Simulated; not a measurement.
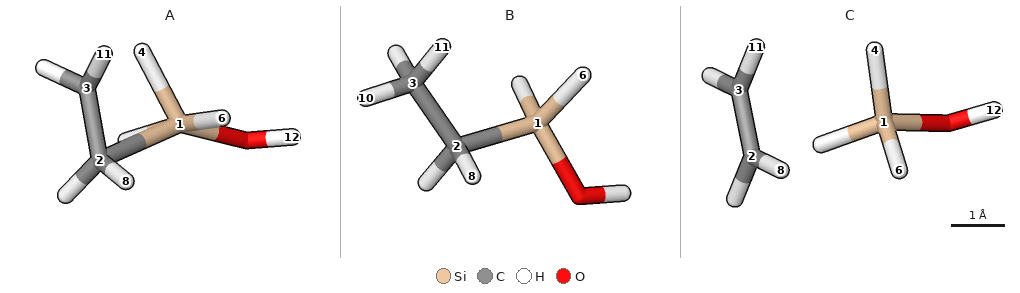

Three geometries of C2H8OSi: a saddle point and the two minima that it joins, in shuffled order. A stick model, seen at a tilt. Sticks join atoms that are closer than about 1.2 times the sum of their covalent radii (a little more with hydrogen).

Stationary points at PBE0-D4/def2-TZVP, single-point energies with PBE0-D4, PBE-D4, wB97X-V, SPW92 (LDA), CAM-B3LYP-D4, RPA@PBE (def2-TZVPP where no basis is named). The energies are electronic, without zero-point or thermal terms, and both ends are the minima reached downhill from the saddle, with any fragments still in contact.

### Which frame is the transition state, what reaction does it lead through, and what barrier is to be expected?

Frame A is the saddle point. Counted by bonded pieces, B holds C₂H₈OSi and C holds C₂H₄ + SiH₄O. From B over the saddle to C, a bond forms: H–Si (3.04 → 1.60 → 1.49 Å). Bonds break: C–Si (1.86 → 2.18 → 3.44 Å), C–H (1.09 → 1.61 → 3.03 Å). The saddle has one imaginary mode, 922i cm⁻¹. With PBE0-D4 the barrier is 69.0 kcal/mol from B and 32.4 kcal/mol from C, and C lies 36.6 kcal/mol above B.

```
       level  barrier from B (kcal/mol)  barrier from C (kcal/mol)  C less B (kcal/mol)
     PBE0-D4                       69.0                       32.4                 36.6
      PBE-D4                       62.6                       28.5                 34.1
     wB97X-V                       74.3                       39.2                 35.1
 SPW92 (LDA)                       59.5                       18.9                 40.6
CAM-B3LYP-D4                       74.5                       41.5                 32.9
     RPA@PBE                       71.7                       41.3                 30.4
```

Cost: 21 timed runs behind this (inputs of 12 atoms) took 1.1 s to 2.2 min of wall time each (median 2.7 s), on 4 threads of Arm Neoverse V1. Of these: PBE-D4/def2-TZVPP (3 runs), 1.6 to 1.9 s each; PBE0-D4/def2-TZVPP (3 runs), 2.5 to 2.6 s each; CAM-B3LYP-D4/def2-TZVPP (3 runs), 2.6 to 2.8 s each; wB97X-V/def2-TZVPP (3 runs), 6.5 to 7 s each; PBE0-D4/def2-TZVP vibrational analysis (3 runs), 2 to 2.2 min each. The times give a sense of scale, and aren't a controlled comparison. The hosts were shared, so the times are rough. The program was a development build.
